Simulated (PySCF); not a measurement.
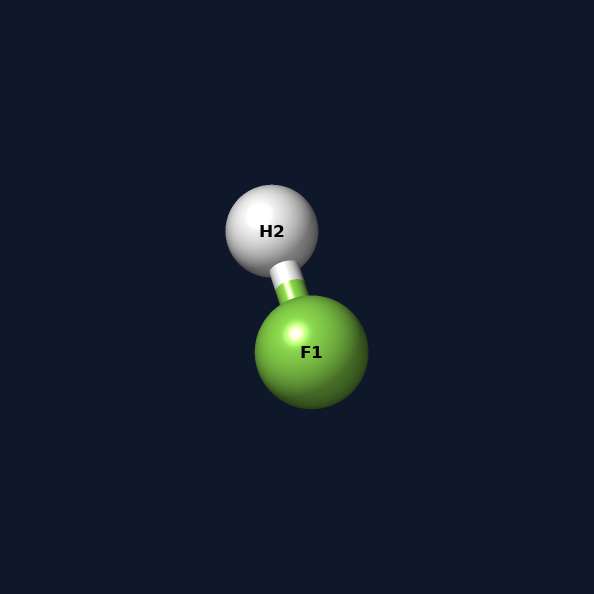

Numbered structure. The computed structure is the end point of a PBE0-D4/def2-TZVP optimisation. No frequency run is at hand to confirm it as a minimum.

List the bonds and their lengths.

| bond | length (Å) |
| --- | --- |
| F1–H2 | 0.920 |

Run time: the PBE0-D4/def2-TZVP relaxation behind this (2 atoms in its input) took 1.6 s (wall time) on 4 threads of Arm Neoverse V2. The host was shared with other jobs.
